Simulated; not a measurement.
Run report: LaAg, single-point calculation

LaAg (2 atoms in the cell), computed with DFT PBE, scalar-relativistic, plane waves, PAW, no spin polarisation.

The structure was built on a prototype by a generator; it need not be a known phase. Figures and captions count atoms from 1; the log counts them from 0 in places.

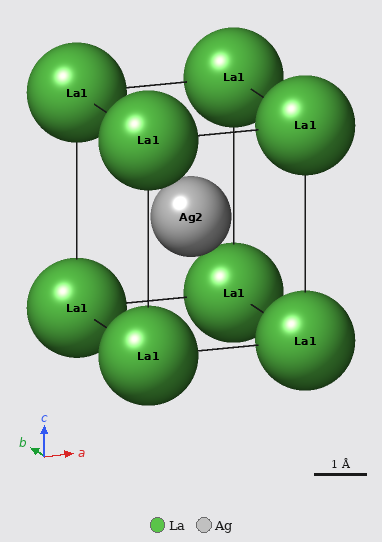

*The structure as given in the input (spheres-only view of the cell of the calculation, set on other vectors, seen slightly off an axis; atoms are numbered from 1 in the order of the input).*

Input file
```yaml
crystal:
  lattice:
    - [3.9167933914, 0.0, 0.0]
    - [0.0, 4.3190068937, 0.0]
    - [0.0, 0.0, 3.2560140662]
  atoms:
    - { symbol: La, position: [0.0, 0.0, 0.0] }
    - { symbol: Ag, position: [0.5, 0.5, 0.5] }
basis:
  ecutwfc: 420
kpoints:
  mp_grid: { grid: [12, 12, 12] }
hamiltonian:
  xc: pbe
scf:
  occupations: { method: gaussian, width: 0.15 }
output:
  forces: true
  stress: true
  eigenvalues: true
  write_density: true
  write_potential: true
  elf: true
  volumetric_format: npy
```

Launched with:
```bash
dft run input.yaml --threads 2 --pin off --max-ram 5120MiB --backend cpu --events-out ev --progress --plain --runs-dir out
```

The program's output
```
Engine: dft, aarch64-unknown-linux-gnu
Pseudopotentials: kind: paw
Pseudopotential: La, paw, valence charge 11, recommended cutoff 420 eV (normal), La.paw
Pseudopotential: Ag, paw, valence charge 19, recommended cutoff 420 eV (normal), Ag.paw
Functional definition: PBE
  parameter kappa = 0.804
  parameter beta = 0.06672455060314922
  exchange = pbe_x(kappa = kappa, mu = beta*pi^2/3)
  correlation = pbe_c(beta = beta)
Crystal: 2 atoms, lattice volume = 55.081 Å³
Basis set: ecut = 420 eV, 1093 PW (Γ), exchange–correlation on 54×60×48 points (8 copies of the dense FFT grid, shifted against one another)
Bands: 19, of which v1, the nominal top of the filled ones, is band 15 counted from 1 (14 counted from 0)
Symmetry: 8 space group operations
Space group: Pmmm (ITA 47), of the structure as read, at distance tolerance 3.8e-5 Å
k-points: 343 of 1728
Non-local potential: La, projectors of the file, l = 0: 3, l = 1: 2, l = 2: 2, l = 3: 3
Non-local potential: Ag, projectors of the file, l = 0: 3, l = 1: 2, l = 2: 2, l = 3: 1
PAW form: soft (Blöchl's): semilocal exchange-correlation on the pseudo side does not see the compensation charge
PAW one-centre angular grid: La, 590 points (default); XC on 64 Gauss nodes
PAW one-centre angular grid: Ag, 590 points (default); XC on 64 Gauss nodes
Initial density: superposition of atomic densities (neutral atoms: chi_scale 0, normalization atom), corrected by the library's trained network
Initial wavefunctions: pseudopotential atomic-orbital guess
Functional: x = pbe(κ = 0.804, μ = 0.2195149727645171), c = pbe(β = 0.06672455060314922)
SCF iter   1: F=—  HF=-13841.043149 eV  |F-HF|=—  |Δ(HF+E_count)|=         —  Δρ=3.66e-3  dr2=8.52e-3  ethr=1.77e-3  ⟨swp⟩=3.2  Hψ=24005  notcnv=0
preconditioner: auto → Kerker (q_TF=auto, 2.466 Å⁻¹)  [metal: Δε(μ)=0.004 eV  Ē_g=8.768 eV  σ=0.150 eV  W_gap=0.01  n_scr=14 (ndim 8)  ℏωp=22.4 eV  f_vac=0.000  D(μ)=2.52/eV (n_scr^D=18)]
SCF iter   2: F=—  HF=-13841.042562 eV  |F-HF|=—  |Δ(HF+E_count)|=   5.87e-4  Δρ=2.20e-3  dr2=3.04e-3  ethr=2.84e-5  ⟨swp⟩=2.3  Hψ=13099  notcnv=0
SCF iter   3: F=—  HF=-13841.042547 eV  |F-HF|=—  |Δ(HF+E_count)|=   1.56e-5  Δρ=4.58e-4  dr2=1.05e-4  ethr=1.01e-5  ⟨swp⟩=2.2  Hψ=9576  notcnv=0
SCF iter   4: F=—  HF=-13841.042544 eV  |F-HF|=—  |Δ(HF+E_count)|=   2.52e-6  Δρ=1.82e-4  dr2=1.78e-5  ethr=3.51e-7  ⟨swp⟩=2.1  Hψ=11341  notcnv=0
SCF iter   5: F=—  HF=-13841.042570 eV  |F-HF|=—  |Δ(HF+E_count)|=   2.52e-5  Δρ=4.59e-5  dr2=1.23e-6  ethr=5.94e-8  ⟨swp⟩=2.1  Hψ=9388  notcnv=0
SCF iter   6: F=-13841.042570 eV  HF=-13841.042570 eV  |F-HF|=1.91e-8  |Δ(HF+E_count)|=   2.63e-7  Δρ=1.26e-5  dr2=9.37e-8  ethr=3.33e-10  ⟨swp⟩=8.9  Hψ=50940  notcnv=0
the search or the solves at the SCF's close seem to have found levels that the self-consistency loop had missed (the run counts 3). By its estimate they hold under 1e-12 electrons; where the run keeps them, the occupations were computed again with them
SCF 1 converged in 6 iterations: F = -13841.042570 eV  dr2 = 9.37e-8
  greatest PAW one-centre occupation: 1.001 electrons in one spin orbital (limit 2), on the Ag atom at site 1 (counted from 0), in its partial waves of l = 0
SCF converged after 6 iterations
Free energy (F): -13841.042570 eV
Harris-Foulkes:  -13841.042570 eV  (|F-HF|=1.91e-8)
Internal energy: -13841.014131 eV  (E = F + TS)
E sigma→0 (E₀):  -13841.028350 eV
Entropy (-TS):   -0.028439 eV (-14.220 meV/atom)
Fermi energy:    12.800987 eV
--- Per-component energies (eV) ---
  E_band       = -352.358177
  E_kinetic    = 719.966828
  E_local      = -3379.500615  (includes V_loc(G=0)·N_el)
  E_nonlocal   = 173.567107
  E_hartree    = 1495.058326
  E_xc         = -324.481950
  E_vxc        = -382.782277  (∫ρ·V_xc dr)
  E_paw        = -9317.278266  (= ΣΔE_a)
  E_vpaw       = -473.726136  (= ΣTr[D̂ρ^β])
  E_aug_tail   = 0.000309  (compensation charges beyond the density's cutoff)
  E_ewald      = -3208.345869
  E_smearing   = -0.028439  (= −TS)
  E_closure    = -0.000000  (closes the sum)
  Σ components = -13841.042570   (vs F -13841.042570, Δ=0.00e0)
--- Forces (eV/Å), atoms counted from 1 ---
  atom   1  La     0.00000000     0.00000000    -0.00000000
  atom   2  Ag     0.00000000     0.00000000    -0.00000000
  max |Σ_I F_I| component: 8.05e-29 eV/Å
--- Stress (GPa, compression-positive) ---
       -1.175690       0.000000      -0.000000
        0.000000      -2.422306       0.000000
       -0.000000       0.000000       4.169516
  P = ⅓ Tr σ = 0.1905 GPa (1.905 kbar)
--- Band table (eV; the first three rows and the last of 343) ---
  k-point 0: bands = ["-79.4254", "-42.9108", "-42.8899", "-42.8398", "-20.2014", "-3.8126", "-3.6431", "-2.7793", "7.5010", "7.6918", "7.8987", "8.0935", "8.5046", "8.5895", "12.4724", "13.2069", "14.2223", "14.3407", "14.3524"]
  k-point 1: bands = ["-79.4253", "-42.9107", "-42.8898", "-42.8411", "-20.1828", "-3.7946", "-3.6259", "-2.9540", "7.6072", "7.7173", "8.0027", "8.1044", "8.4720", "8.5564", "12.7285", "13.2284", "14.1841", "14.3308", "14.3796"]
  k-point 2: bands = ["-79.4251", "-42.9105", "-42.8895", "-42.8446", "-20.1316", "-3.7450", "-3.5787", "-3.4028", "7.7744", "7.8897", "8.1343", "8.3023", "8.3863", "8.4685", "13.2366", "13.4510", "14.0354", "14.2882", "14.4495"]
  k-point 342: bands = ["-79.4245", "-42.9095", "-42.8898", "-42.8587", "-19.8641", "-4.8390", "-3.8429", "-3.6758", "8.0574", "8.0879", "8.2640", "8.5272", "8.8841", "10.9023", "11.2458", "11.9654", "13.3746", "14.4211", "14.5841"]
```

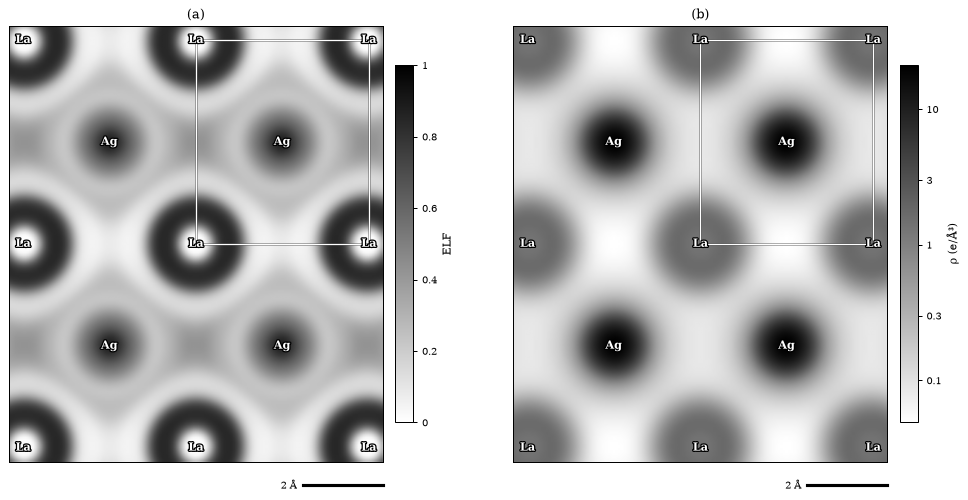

*(a) ELF; (b) valence pseudo-density on the (11̄0) plane of the conventional cell.*

The plane passes through La and Ag nuclei. La–Ag (3.34 Å): ρ at the midpoint is about 0.14 e/Å³; the ELF is about 0.15 at the midpoint; no localised pair between them. Away from the nuclei the density in this plane falls to 0.05 e/Å³ at its lowest. The strong features right at La and Ag lie inside the PAW spheres (semicore, d or f shells) and say nothing about bonding. Core electrons are frozen (PAW), so the fields are smoothed inside the atomic spheres.

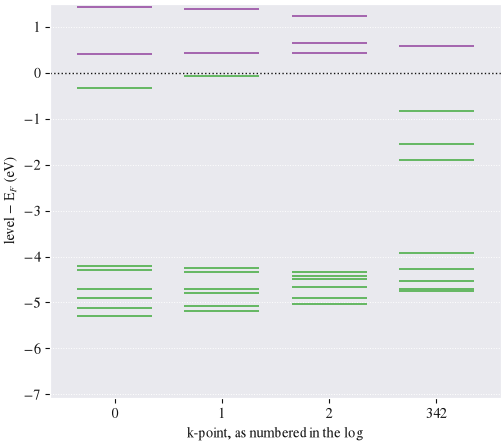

*Kohn–Sham levels near the Fermi level (dotted) at the few k-points that the log prints; levels within 0.02 eV of each other stand side by side.*

The system is metallic on the full mesh.

Summary

| quantity | value |
| --- | --- |
| outcome | converged |
| space group (tolerance 0.01 Å) | Pmmm (47) |
| electrons treated | 30 |
| free energy | −13841.0426 eV |
| Fermi energy | 12.801 eV |
| gap on the k-point mesh | none (metallic) |
| pressure | 0.19 GPa |
| largest force (length of the vector) | under 0.001 eV/Å |
| hardware | 2 threads of Arm Neoverse V1, 24 GiB of memory available, shared host |
| wall time | 14 s (CPU time 28 s) |
| peak memory | 0.56 GiB |
